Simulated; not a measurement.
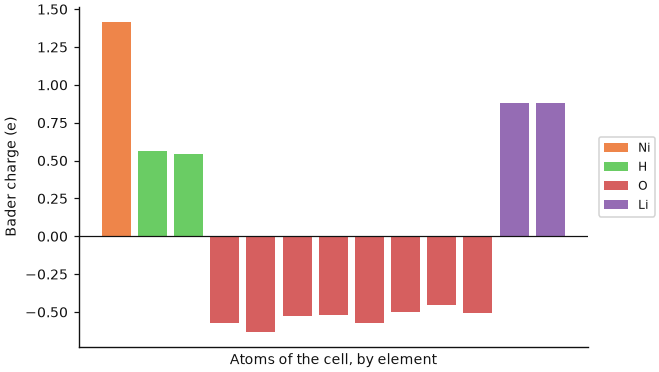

Write a caption with the findings.

Bader charges of the atoms (positive: electrons lost). System: Li2NiH2O8, space group P1 (No. 1), 13 atoms in the cell, a cell with substituted atoms. Computed with an electronic-structure code: DFT with PBE, PAW plane waves, no spin polarisation, 5×4×4 k mesh, 420 eV cutoff, Gaussian smearing of 0.14 eV.

The Bader charges are Ni +1.42 e, Li +0.88 e, H +0.55 e and O from −0.63 to −0.45 e. Summed over the cell, Li gives up most (1.8 e) and O takes most (4.3 e).

The structure was built from a prototype or by substitution, so it need not be a known phase. The atoms aren't at rest in this cell (largest force 2.1 eV/Å), so the relaxed material can differ. The cell is at −13 GPa in this functional.

Run time: the run behind this (13 atoms in its input) took 94 s of wall time on 2 threads (processor not recorded). The program was a development build.
